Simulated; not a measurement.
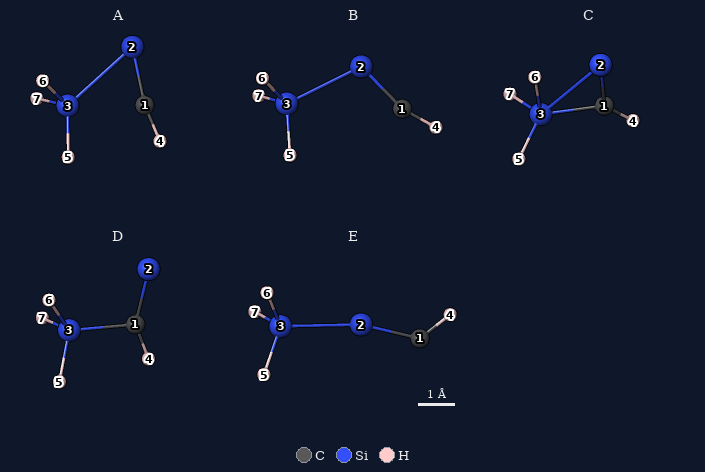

5 geometries from one relaxation of CH$_{4}$Si$_{2}$, in shuffled order. The picture is a ball-and-stick view, seen face on.

Theory: RKS PBE0-D4/def2-TZVP. Set-up: force threshold 0.005 eV/Å; at most 200 steps.

Question: Order the frames from highest to lowest energy.

Answer: E, B, A, D, C. They are steps 0, 9, 15, 19, 30, at +55.8 kcal/mol, +42.5 kcal/mol, +17.8 kcal/mol, +6.51 kcal/mol relative to the last. Over 28 accepted moves (30 points after the start) the energy falls by 55.8 kcal/mol. The largest force component goes from 2.4 to 0.0027 eV/Å. The line search rejected the trial steps at points 6, 25 of the run. H4 moves most after the best rigid fit: 1.67 Å. By element the largest moves are H 1.67 Å, Si 1.64 Å, C 1.46 Å. Near-neighbour distances that change, for instance: C1–Si3 3.941 → 1.791 Å, Si2–H6 3.097 → 1.872 Å, Si2–Si3 2.271 → 2.525 Å, Si3–H6 1.478 → 1.589 Å. New bonds form: C1–Si3 (3.94 → 1.79 Å). Among the angles between lasting bonds that change: C1–Si2–Si3 165.7° → 45.2°, Si2–Si3–H6 109.6° → 47.7°, Si2–Si3–H5 111.3° → 123.4°.

Timing: the PBE0-D4/def2-TZVP relaxation behind this (7 atoms in its input) needed 60 s of wall time on 2 threads of Arm Neoverse V2. Command: `dft run in.yaml --threads 2 --pin off --events-out ev --progress --plain --max-ram 4352MiB`. The host was shared, so the time is rough. The program was a development build.
